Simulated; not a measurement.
# CH₄AlNO₂: what the fields show

```xyz
9

N     0.5287    1.0759    1.0500
Al   -0.1105   -0.3212    0.1952
O    -0.6669   -1.7539    0.9026
C    -0.1619   -0.1454   -1.8062
O     0.2445    0.8945   -2.2792
H     0.8413    1.8957    0.5537
H     0.6415    1.1977    2.0418
H    -0.6933   -1.9590    1.8345
H    -0.5349   -0.9307   -2.5095
```

Geometry: PBE0-D4/def2-TZVP.

Method: RKS PBE0-D4/def2-TZVPP.

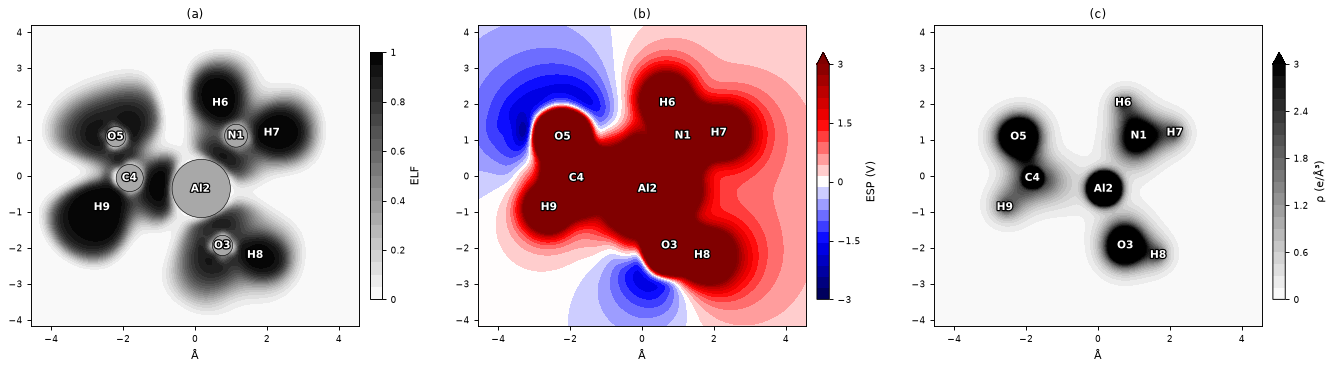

Figure 1. (a) ELF; (b) electrostatic potential; (c) electron density on the molecular plane. Grey discs cover the atomic cores in the ELF map.

Q: Read the bonding off the picture.

A: The section cuts through N, Al, O, C and H sites.
C–O (1.21 Å): ρ at the midpoint is about 3.4 e/Å³; the ELF peaks at about 0.85 between the atoms: a short, multiple covalent bond.
Al–O (1.69 Å): the density is about 0.91 e/Å³ at the midpoint; the ELF peaks at about 0.85 in the valence shell of O, 0.6 Å from its nucleus, and is about 0.50 at the midpoint.
Al–N (1.76 Å): ρ is about 0.88 e/Å³ halfway; the ELF peaks at about 0.90 in the valence shell of N, 0.7 Å from its nucleus, and is about 0.65 at the midpoint.
C–Al (2.01 Å): ρ is about 0.69 e/Å³ halfway; the ELF peaks at about 1 between the atoms: a shared but strongly polarised pair.
O–H (0.95 Å): ρ is about 3.8 e/Å³ halfway; the ELF climbs to about 1 towards the hydrogen, as it does in any bond to H: an ordinary covalent bond to hydrogen.
The ELF also peaks beside O3 and O5, away from the bonds: lone-pair regions.
In this plane, outside the dense part of the molecule, the potential is most negative (−2.3 V) near O5.

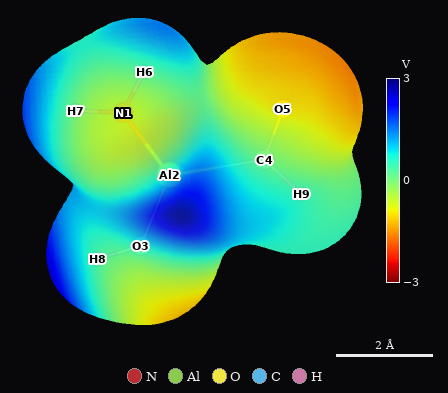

Figure 2. The electrostatic potential painted on the density surface at 0.002 e/bohr³, seen at a tilt; red is negative and blue positive.

Q: Which sites attract a positive test charge, and which a negative one?

A: A positive charge is drawn to the negative regions and a negative charge to the positive ones. The most negative region (about −1.6 V, or −37 kcal/mol for a unit charge) lies over O5, the most positive (about +2.7 V, or +62 kcal/mol for a unit charge) over Al2. O5 is a likely acceptor of a hydrogen bond.

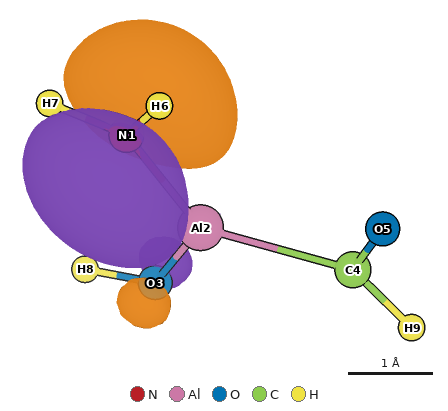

Figure 3. The HOMO−1 at ±0.15 Å⁻³ᐟ² (orange and purple are the two phases), seen at an oblique angle.

Q: Where does this orbital lie, and at what energy?

A: By Hirshfeld shares it lies mainly on N1 (about 70 %) and Al2 (about 15 %); it changes sign across the molecular plane (π type). Its energy is −7.60 eV.

The PBE0-D4/def2-TZVPP single point behind this (9 atoms in its input) took 4 s (wall time) on 2 threads of Intel Xeon Platinum 8259CL. Launch command: `dft run in.yaml --threads 2 --pin off --events-out ev --progress --plain --max-ram 4352MiB`. The host was shared, and the program was a development build.
